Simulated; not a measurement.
**Na2C3: one candidate structure**

Where does Na2C3 go from the start given, random cell with space group P321 (No. 150)?

Method: DFT PBE, scalar-relativistic, plane waves, PAW.

### 1 The system as given

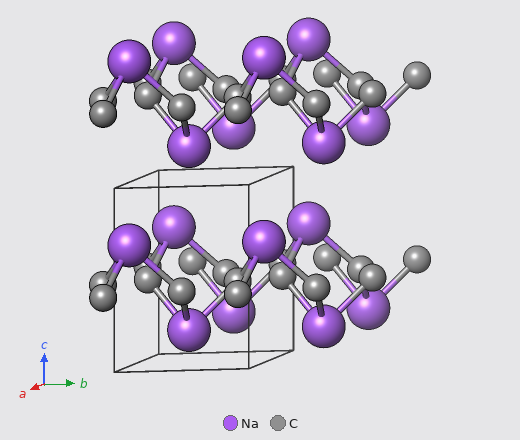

Start, viewed slightly off an axis; sodium purple, carbon grey. 2×2×2 cells are drawn. Atoms on the faces are drawn again on the opposite ones.

Structure file:

```
CELL_PARAMETERS angstrom
4.08352 0.00000 0.00000
-2.04176 3.53644 0.00000
0.00000 0.00000 5.52793
ATOMIC_POSITIONS crystal
Na 0.33333 0.66667 0.25000
Na 0.66667 0.33333 0.75000
C 0.25000 0.00000 0.50000
C 0.00000 0.25000 0.50000
C 0.75000 0.75000 0.50000
```

### 2 A loose first relaxation

The input, input.yaml:

```yaml
crystal:
  lattice:
    - [4.0835238753, 0.0, 0.0]
    - [-2.0417619377, 3.536435413, 0.0]
    - [0.0, 0.0, 5.5279329591]
  atoms:
    - { symbol: Na, position: [0.3333333333, 0.6666666667, 0.25] }
    - { symbol: Na, position: [0.6666666667, 0.3333333333, 0.75] }
    - { symbol: C, position: [0.25, 0.0, 0.5] }
    - { symbol: C, position: [0.0, 0.25, 0.5] }
    - { symbol: C, position: [0.75, 0.75, 0.5] }
basis:
  ecutwfc: 420
kpoints:
  mp_grid: { grid: [6, 6, 4] }
hamiltonian:
  xc: pbe
scf:
  occupations: { method: gaussian, width: 0.1 }
  lower_state_search: "off"
output:
  forces: true
  stress: true
  eigenvalues: true
relax:
  adjacent_minimum: "off"
  f_tol: 0.04
  max_steps: 70
  cell: { stress_tol: 0.4 }
```

The run is started by

```bash
$ dft run input.yaml --threads 1 --pin off --max-ram 2560MiB --backend cpu --events-out ev --progress --plain --runs-dir out
```

Log:

```text
Warning: RAYON_NUM_THREADS=1 ignored (pool sized by the plan → 1); use --threads N
Engine: dft, aarch64-unknown-linux-gnu
Pseudopotentials: kind: paw
Pseudopotential: Na, paw, valence charge 9, recommended cutoff 420 eV (normal), Na.paw
Pseudopotential: C, paw, valence charge 4, recommended cutoff 420 eV (normal), C.paw
Functional definition: PBE
  parameter kappa = 0.804
  parameter beta = 0.06672455060314922
  exchange = pbe_x(kappa = kappa, mu = beta*pi^2/3)
  correlation = pbe_c(beta = beta)
Crystal: 5 atoms, lattice volume = 79.830 Å³
Basis set: ecut = 420 eV, 1567 PW (Γ), exchange–correlation on 60×60×80 points (8 copies of the dense FFT grid, shifted against one another)
Bands: 20, of which v1, the nominal top of the filled ones, is band 15 counted from 1 (14 counted from 0)
Symmetry: 6 space group operations
Space group: P321 (ITA 150), of the structure as read, at distance tolerance 4.3e-5 Å
k-points: 24 of 144 (time reversal used)
Non-local potential: Na, projectors of the file, l = 0: 3, l = 1: 2, l = 2: 1
Non-local potential: C, projectors of the file, l = 0: 2, l = 1: 2, l = 2: 1
PAW form: soft (Blöchl's): semilocal exchange-correlation on the pseudo side does not see the compensation charge
PAW one-centre angular grid: Na, 110 points (default); XC on 64 Gauss nodes
PAW one-centre angular grid: C, 110 points (default); XC on 64 Gauss nodes
Initial density: superposition of atomic densities (neutral atoms: chi_scale 0, normalization atom), corrected by the library's trained network
Initial wavefunctions: pseudopotential atomic-orbital guess
Functional: x = pbe(κ = 0.804, μ = 0.2195149727645171), c = pbe(β = 0.06672455060314922)
SCF iter   1: F=—  HF=-3713.651996 eV  |F-HF|=—  |Δ(HF+E_count)|=         —  Δρ=4.38e-3  dr2=1.90e-2  ethr=1.77e-3  ⟨swp⟩=4.8  Hψ=1986  notcnv=0
preconditioner: auto → LDOS  [metal: Δε(μ)=0.092 eV  Ē_g=16.494 eV  σ=0.100 eV  W_gap=0.43  n_scr=22 (ndim 8)  ℏωp=21.2 eV  f_vac=0.213  D(μ)=1.84/eV (n_scr^D=8)  β→1.0]
SCF iter   2: F=—  HF=-3713.650649 eV  |F-HF|=—  |Δ(HF+E_count)|=   1.35e-3  Δρ=2.01e-3  dr2=2.89e-3  ethr=6.34e-5  ⟨swp⟩=2.0  Hψ=949  notcnv=0  defer=3
SCF iter   3: F=—  HF=-3713.650564 eV  |F-HF|=—  |Δ(HF+E_count)|=   8.50e-5  Δρ=4.79e-4  dr2=3.37e-4  ethr=9.62e-6  ⟨swp⟩=2.0  Hψ=636  notcnv=0  defer=3
SCF iter   4: F=—  HF=-3713.650564 eV  |F-HF|=—  |Δ(HF+E_count)|=   7.10e-7  Δρ=1.55e-4  dr2=3.45e-5  ethr=1.12e-6  ⟨swp⟩=2.0  Hψ=624  notcnv=0  defer=3
SCF iter   5: F=—  HF=-3713.650554 eV  |F-HF|=—  |Δ(HF+E_count)|=   1.07e-5  Δρ=3.18e-5  dr2=1.80e-6  ethr=1.15e-7  ⟨swp⟩=2.4  Hψ=621  notcnv=0  defer=3
SCF iter   6: F=—  HF=-3713.650554 eV  |F-HF|=—  |Δ(HF+E_count)|=   4.42e-7  Δρ=9.03e-6  dr2=1.26e-7  ethr=6.00e-9  ⟨swp⟩=2.1  Hψ=668  notcnv=0  defer=3
SCF iter   7: F=-3713.650554 eV  HF=-3713.650554 eV  |F-HF|=8.28e-9  |Δ(HF+E_count)|=   8.52e-9  Δρ=4.61e-6  dr2=1.01e-8  ethr=3.33e-10  ⟨swp⟩=5.2  Hψ=1807  notcnv=0
SCF 1 converged in 7 iterations: F = -3713.650554 eV  dr2 = 1.01e-8
relax step   1: F+E_penalty+E_count = -3713.65055414 eV  Δ(F+E_penalty+E_count) = +0.000e0 eV  max|allowed force component| = 8.450e0 eV/Å  Δτ_max = 0.0000 Å  P = +8.076 GPa  Ω = 79.830 Å³  (7 SCF iters, dr2 threshold 1.00e-7 eV, accepted)
[... from here on, the SCF cycles and remarks between the steps are left out ...]
relax step   2: F+E_penalty+E_count = -3717.48283764 eV  Δ(F+E_penalty+E_count) = -3.832e0 eV  max|allowed force component| = 7.043e0 eV/Å  Δτ_max = 0.1488 Å  P = +3.288 GPa  Ω = 87.527 Å³  energy of the carried Pulay correction = -8.452e-3 eV  (9 SCF iters, dr2 threshold 5.00e-7 eV, accepted)
relax step   3: F+E_penalty+E_count = -3718.25142916 eV  Δ(F+E_penalty+E_count) = -7.686e-1 eV  max|allowed force component| = 1.117e1 eV/Å  Δτ_max = 0.1923 Å  P = +19.830 GPa  Ω = 93.210 Å³  energy of the carried Pulay correction = -1.421e-2 eV  (8 SCF iters, dr2 threshold 5.00e-7 eV, accepted)
relax step   4: F+E_penalty+E_count = -3719.96054593 eV  Δ(F+E_penalty+E_count) = -1.709e0 eV  max|allowed force component| = 2.985e0 eV/Å  Δτ_max = 0.1190 Å  P = +1.603 GPa  Ω = 101.021 Å³  energy of the carried Pulay correction = -2.154e-2 eV  (7 SCF iters, dr2 threshold 5.00e-7 eV, accepted)
relax step   5: F+E_penalty+E_count = -3720.58156802 eV  Δ(F+E_penalty+E_count) = -6.210e-1 eV  max|allowed force component| = 6.713e-1 eV/Å  Δτ_max = 0.1218 Å  P = +1.074 GPa  Ω = 107.945 Å³  energy of the carried Pulay correction = -2.754e-2 eV  (6 SCF iters, dr2 threshold 5.00e-7 eV, accepted)
relax step   6: F+E_penalty+E_count = -3720.77790460 eV  Δ(F+E_penalty+E_count) = -1.963e-1 eV  max|allowed force component| = 8.717e-1 eV/Å  Δτ_max = 0.1139 Å  P = -0.864 GPa  Ω = 113.484 Å³  energy of the carried Pulay correction = -3.204e-2 eV  (7 SCF iters, dr2 threshold 5.00e-7 eV, accepted)
relax step   7: F+E_penalty+E_count = -3720.84178042 eV  Δ(F+E_penalty+E_count) = -6.388e-2 eV  max|allowed force component| = 4.875e-1 eV/Å  Δτ_max = 0.0032 Å  P = -0.990 GPa  Ω = 109.351 Å³  energy of the carried Pulay correction = -2.871e-2 eV  (6 SCF iters, dr2 threshold 5.00e-7 eV, accepted)
relax step   8: F+E_penalty+E_count = -3720.91616317 eV  Δ(F+E_penalty+E_count) = -7.438e-2 eV  max|allowed force component| = 8.838e-2 eV/Å  Δτ_max = 0.0218 Å  P = -0.502 GPa  Ω = 103.281 Å³  energy of the carried Pulay correction = -2.355e-2 eV  (6 SCF iters, dr2 threshold 5.00e-7 eV, accepted)
relax step   9: F+E_penalty+E_count = -3720.96063928 eV  Δ(F+E_penalty+E_count) = -4.448e-2 eV  max|allowed force component| = 1.206e-2 eV/Å  Δτ_max = 0.0039 Å  P = -0.343 GPa  Ω = 98.116 Å³  energy of the carried Pulay correction = -1.889e-2 eV  (6 SCF iters, dr2 threshold 5.00e-7 eV, accepted)
relax step  10: F+E_penalty+E_count = -3720.99840846 eV  Δ(F+E_penalty+E_count) = -3.777e-2 eV  max|allowed force component| = 7.832e-2 eV/Å  Δτ_max = 0.0419 Å  P = -0.239 GPa  Ω = 92.408 Å³  energy of the carried Pulay correction = -1.342e-2 eV  (6 SCF iters, dr2 threshold 5.00e-7 eV, accepted)
relax step  11: F+E_penalty+E_count = -3721.03299012 eV  Δ(F+E_penalty+E_count) = -3.458e-2 eV  max|allowed force component| = 1.386e-1 eV/Å  Δτ_max = 0.0791 Å  P = -0.153 GPa  Ω = 86.508 Å³  energy of the carried Pulay correction = -7.378e-3 eV  (6 SCF iters, dr2 threshold 5.00e-7 eV, accepted)
relax step  12: F+E_penalty+E_count = -3721.06592265 eV  Δ(F+E_penalty+E_count) = -3.293e-2 eV  max|allowed force component| = 2.015e-1 eV/Å  Δτ_max = 0.1408 Å  P = +0.098 GPa  Ω = 80.058 Å³  energy of the carried Pulay correction = -2.624e-4 eV  (6 SCF iters, dr2 threshold 5.00e-7 eV, accepted)
relax step  13: F+E_penalty+E_count = -3721.09811682 eV  Δ(F+E_penalty+E_count) = -3.219e-2 eV  max|allowed force component| = 2.486e-1 eV/Å  Δτ_max = 0.1930 Å  P = +0.474 GPa  Ω = 75.266 Å³  energy of the carried Pulay correction = +5.407e-3 eV  (6 SCF iters, dr2 threshold 5.00e-7 eV, accepted)
relax step  14: F+E_penalty+E_count = -3721.13163272 eV  Δ(F+E_penalty+E_count) = -3.352e-2 eV  max|allowed force component| = 5.295e-2 eV/Å  Δτ_max = 0.1923 Å  P = -0.473 GPa  Ω = 75.284 Å³  energy of the carried Pulay correction = +5.384e-3 eV  (6 SCF iters, dr2 threshold 5.00e-7 eV, accepted)
relax step  15: F+E_penalty+E_count = -3721.15575691 eV  Δ(F+E_penalty+E_count) = -2.412e-2 eV  max|allowed force component| = 7.619e-2 eV/Å  Δτ_max = 0.1981 Å  P = +0.138 GPa  Ω = 71.353 Å³  energy of the carried Pulay correction = +1.030e-2 eV  (6 SCF iters, dr2 threshold 5.00e-7 eV, accepted)
relax step  16: F+E_penalty+E_count = -3721.17017354 eV  Δ(F+E_penalty+E_count) = -1.442e-2 eV  max|allowed force component| = 5.975e-2 eV/Å  Δτ_max = 0.1920 Å  P = +0.439 GPa  Ω = 69.038 Å³  energy of the carried Pulay correction = +1.332e-2 eV  (6 SCF iters, dr2 threshold 3.63e-7 eV, accepted)
relax step  17: F+E_penalty+E_count = -3721.17432371 eV  Δ(F+E_penalty+E_count) = -4.150e-3 eV  max|allowed force component| = 2.533e-1 eV/Å  Δτ_max = 0.2000 Å  P = -1.308 GPa  Ω = 68.721 Å³  energy of the carried Pulay correction = +1.374e-2 eV  (5 SCF iters, dr2 threshold 5.00e-7 eV, accepted)
relax step  18: F+E_penalty+E_count = -3721.18474579 eV  Δ(F+E_penalty+E_count) = -1.042e-2 eV  max|allowed force component| = 1.838e-1 eV/Å  Δτ_max = 0.1955 Å  P = +0.071 GPa  Ω = 66.321 Å³  energy of the carried Pulay correction = +1.699e-2 eV  (6 SCF iters, dr2 threshold 5.00e-7 eV, accepted)
relax step  19: F+E_penalty+E_count = -3721.18433965 eV  Δ(F+E_penalty+E_count) = +4.061e-4 eV  max|allowed force component| = 7.258e-2 eV/Å  Δτ_max = 0.0237 Å  P = +0.041 GPa  Ω = 66.760 Å³  energy of the carried Pulay correction = +1.639e-2 eV  (5 SCF iters, dr2 threshold 5.00e-7 eV, accepted)
relax step  20: F+E_penalty+E_count = -3721.18710429 eV  Δ(F+E_penalty+E_count) = -2.765e-3 eV  max|allowed force component| = 2.512e-2 eV/Å  Δτ_max = 0.0826 Å  P = +0.238 GPa  Ω = 66.200 Å³  energy of the carried Pulay correction = +1.715e-2 eV  (5 SCF iters, dr2 threshold 5.00e-7 eV, accepted)
relax step  21: F+E_penalty+E_count = -3721.18795242 eV  Δ(F+E_penalty+E_count) = -8.481e-4 eV  max|allowed force component| = 7.212e-3 eV/Å  Δτ_max = 0.0789 Å  P = +0.164 GPa  Ω = 65.973 Å³  energy of the carried Pulay correction = +1.747e-2 eV  (6 SCF iters, accepted)
relax step  22: F+E_penalty+E_count = -3721.18829245 eV  Δ(F+E_penalty+E_count) = -3.400e-4 eV  max|allowed force component| = 1.531e-2 eV/Å  Δτ_max = 0.0667 Å  P = +0.008 GPa  Ω = 66.000 Å³  energy of the carried Pulay correction = +1.743e-2 eV  (6 SCF iters, accepted)
relax step  23: F+E_penalty+E_count = -3721.18856509 eV  Δ(F+E_penalty+E_count) = -2.726e-4 eV  max|allowed force component| = 1.110e-2 eV/Å  Δτ_max = 0.0693 Å  P = +0.042 GPa  Ω = 65.934 Å³  energy of the carried Pulay correction = +1.752e-2 eV  (6 SCF iters, accepted)
relax step  24: F+E_penalty+E_count = -3721.36136409 eV  Δ(F+E_penalty+E_count) = -1.728e-1 eV  max|allowed force component| = 2.275e-1 eV/Å  Δτ_max = 0.0000 Å  P = +2.407 GPa  Ω = 65.934 Å³  stress off target by 3.57e0 GPa  SCF on the basis re-selected at this cell (its energy is not comparable with the rows above)  (6 SCF iters)
relax step  25: F+E_penalty+E_count = -3721.40054173 eV  Δ(F+E_penalty+E_count) = -3.918e-2 eV  max|allowed force component| = 2.860e-2 eV/Å  Δτ_max = 0.1959 Å  P = +0.380 GPa  Ω = 69.830 Å³  energy of the carried Pulay correction = -5.076e-3 eV  (6 SCF iters, dr2 threshold 5.00e-7 eV, accepted)
relax step  26: F+E_penalty+E_count = -3721.41003035 eV  Δ(F+E_penalty+E_count) = -9.489e-3 eV  max|allowed force component| = 1.211e-1 eV/Å  Δτ_max = 0.0619 Å  P = -0.251 GPa  Ω = 70.665 Å³  energy of the carried Pulay correction = -6.164e-3 eV  (5 SCF iters, dr2 threshold 5.00e-7 eV, accepted)
relax step  27: F+E_penalty+E_count = -3721.41510138 eV  Δ(F+E_penalty+E_count) = -5.071e-3 eV  max|allowed force component| = 3.930e-2 eV/Å  Δτ_max = 0.0993 Å  P = +0.026 GPa  Ω = 70.984 Å³  energy of the carried Pulay correction = -6.575e-3 eV  (5 SCF iters, dr2 threshold 5.00e-7 eV, accepted)
relax step  28: F+E_penalty+E_count = -3721.42448438 eV  Δ(F+E_penalty+E_count) = -9.383e-3 eV  max|allowed force component| = 3.956e-2 eV/Å  Δτ_max = 0.0000 Å  P = +0.195 GPa  Ω = 70.984 Å³  stress off target by 3.84e-1 GPa  SCF on the basis re-selected at this cell (its energy is not comparable with the rows above)  (5 SCF iters)
basis re-selected at this cell: Δ(F+E_penalty+E_count) = -9.383e-3 eV, ΔP = +0.169 GPa vs the last step (what re-selecting the basis moved, of the pressure what is left beyond the Pulay correction that the steps carried, after the strain that the cell walked since its last selection, with what the two solves' SCF thresholds leave and, on support functions, any second-order correction that the steps lacked; it is no measure of the basis error at this ecutwfc). This SCF's stress stands 3.84e-1 GPa from its target on what of the cell is left free (relax.cell.stress_tol is 4.00e-1 GPa) and its largest allowed force component is 3.96e-2 eV/Å (relax.f_tol is 4.00e-2 eV/Å): within both
SCF converged after 5 iterations
Free energy (F): -3721.424484 eV
Harris-Foulkes:  -3721.424484 eV  (|F-HF|=4.40e-9)
Internal energy: -3721.424484 eV  (E = F + TS)
E sigma→0 (E₀):  -3721.424484 eV
Fermi energy:    4.340572 eV
--- Per-component energies (eV) ---
  E_band       = -447.305430
  E_kinetic    = 503.321121
  E_local      = -2876.555779  (includes V_loc(G=0)·N_el)
  E_nonlocal   = 313.024565
  E_hartree    = 993.492926
  E_xc         = -220.599655
  E_vxc        = -276.436166  (∫ρ·V_xc dr)
  E_paw        = -822.469596  (= ΣΔE_a)
  E_vpaw       = -97.645208  (= ΣTr[D̂ρ^β])
  E_aug_tail   = -0.000060  (compensation charges beyond the density's cutoff)
  E_ewald      = -1611.638005
  E_smearing   = -0.000000  (= −TS)
  E_closure    = -0.000000  (closes the sum)
  Σ components = -3721.424484   (vs F -3721.424484, Δ=0.00e0)
--- Forces (eV/Å), atoms counted from 1 ---
  atom   1  Na    -0.00000000     0.00000000     0.03956278
  atom   2  Na     0.00000000    -0.00000000    -0.03956278
  atom   3  C      0.02758394     0.00000000    -0.00000000
  atom   4  C     -0.01379197     0.02388840     0.00000000
  atom   5  C     -0.01379197    -0.02388840    -0.00000000
  max |Σ_I F_I| component: 8.85e-17 eV/Å
--- Stress (GPa, compression-positive) ---
        0.384253      -0.000000       0.000000
       -0.000000       0.384253      -0.000000
        0.000000      -0.000000      -0.184453
  P = ⅓ Tr σ = 0.1947 GPa (1.947 kbar)
--- Band table (eV; the first three rows and the last of 24) ---
  k-point 0: bands = ["-47.6012", "-47.5816", "-19.5862", "-19.5862", "-19.4813", "-19.4813", "-19.4416", "-19.4251", "-13.3118", "-2.7520", "-2.7520", "-0.6561", "1.1114", "2.9233", "2.9233", "8.7718", "8.7718", "9.2938", "9.8646", "12.0117"]
  k-point 1: bands = ["-47.5985", "-47.5792", "-19.5794", "-19.5789", "-19.4899", "-19.4775", "-19.4771", "-19.4634", "-13.1474", "-2.4824", "-2.4815", "-0.9098", "0.5844", "3.2022", "3.2060", "7.2032", "7.2095", "9.5093", "10.0973", "12.1972"]
  k-point 2: bands = ["-47.5957", "-47.5768", "-19.5721", "-19.5721", "-19.5371", "-19.5019", "-19.4733", "-19.4733", "-12.9716", "-2.1720", "-2.1720", "-1.5975", "0.7448", "3.5754", "3.5754", "5.8766", "5.8766", "9.0015", "11.0098", "12.2612"]
  k-point 23: bands = ["-47.5862", "-47.5862", "-19.5876", "-19.5382", "-19.5382", "-19.5039", "-19.5039", "-19.4594", "-12.9616", "-2.4584", "-2.4584", "-1.3874", "1.6785", "3.7010", "3.7010", "5.0890", "5.0890", "11.2583", "11.2583", "12.1825"]
--- Relaxed structure (26 steps of the walk, 26 accepted, 2 SCFs on fresh bases) ---
  F+E_penalty+E_count = -3721.42448438 eV   max|allowed force component| = 3.956e-2 eV/Å   (the final SCF, on the basis selected at the relaxed cell)
  cell:  # Å, volume = 70.9839 Å³
    - [5.069528349176384, 3.583783276205752e-11, -2.528848849709469e-17]
    - [-2.5347641746192284, 4.390340335574217, -5.488712745686342e-17]
    - [-3.423343987060742e-17, -1.0556078418786273e-16, 3.1892886149156334]
  atoms:
    - { symbol: Na, position: [0.3333333333333333, 0.6666666666666669, 0.07132990662888015] }
    - { symbol: Na, position: [0.6666666666666667, 0.3333333333333333, 0.9286700933711197] }
    - { symbol: C, position: [0.16190391302847926, -3.484351756996971e-18, 0.4999999999999999] }
    - { symbol: C, position: [9.387361158894359e-18, 0.16190391302847928, 0.4999999999999999] }
    - { symbol: C, position: [0.8380960869715208, 0.8380960869715212, 0.4999999999999999] }
```

Wall time 1.9 min (1 thread of Arm Neoverse V1, shared host); peak memory 0.35 GiB.

The steps of the relaxation:

```
step  energy from step 1 (eV/cell)  largest force component (eV/Å)  pressure (GPa)  volume (Å³)
   1                        0.0000                          8.4496            8.08        79.83
   2                       -3.8323                          7.0430            3.29        87.53
   3                       -4.6009                         11.1702           19.83        93.21
   4                       -6.3100                          2.9845            1.60       101.02
   5                       -6.9310                          0.6713            1.07       107.95
   6                       -7.1274                          0.8717           -0.86       113.48
   7                       -7.1912                          0.4875           -0.99       109.35
   8                       -7.2656                          0.0884           -0.50       103.28
   9                       -7.3101                          0.0121           -0.34        98.12
  10                       -7.3479                          0.0783           -0.24        92.41
  11                       -7.3824                          0.1386           -0.15        86.51
  12                       -7.4154                          0.2015            0.10        80.06
  13                       -7.4476                          0.2486            0.47        75.27
  14                       -7.4811                          0.0530           -0.47        75.28
  15                       -7.5052                          0.0762            0.14        71.35
  16                       -7.5196                          0.0598            0.44        69.04
  17                       -7.5238                          0.2533           -1.31        68.72
  18                       -7.5342                          0.1838            0.07        66.32
  19                       -7.5338                          0.0726            0.04        66.76
  20                       -7.5366                          0.0251            0.24        66.20
  21                       -7.5374                          0.0072            0.16        65.97
  22                       -7.5377                          0.0153            0.01        66.00
  23                       -7.5380                          0.0111            0.04        65.93
  24                       -7.7108                          0.2275            2.41        65.93
  25                       -7.7500                          0.0286            0.38        69.83
  26                       -7.7595                          0.1211           -0.25        70.66
  27                       -7.7645                          0.0393            0.03        70.98
  28                       -7.7739                          0.0396            0.19        70.98
```

Step 1 is the start. Steps 24, 28 each repeat the geometry before them on a plane-wave basis chosen anew, so the energy can jump there without any move.

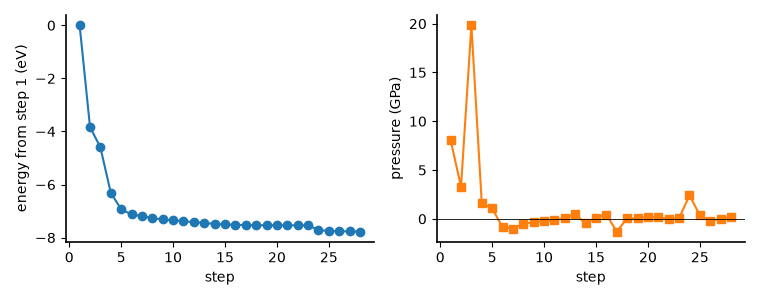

Energy and pressure along the relaxation.

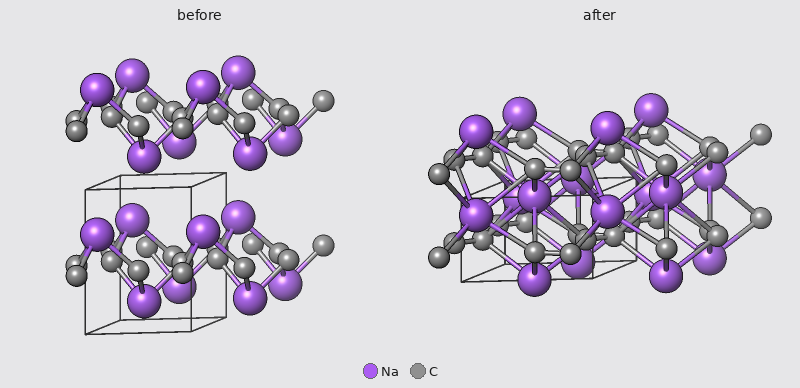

Before and after, at one scale.

|  | before | after | change |
| --- | --- | --- | --- |
| a (Å) | 4.084 | 5.070 | +24.1 % |
| b (Å) | 4.084 | 5.070 | +24.1 % |
| c (Å) | 5.528 | 3.189 | -42.3 % |
| volume (Å³/atom) | 15.97 | 14.20 | -11.1 % |
| shortest distance (Å) | 1.768 | 1.422 | -19.6 % |
| space group (0.01 Å) | P321 | P321 | same |

Forces and stress were held to the start's 6 operations: a distortion of lower symmetry was not tested.

(Part 1 of 4 ends here.)
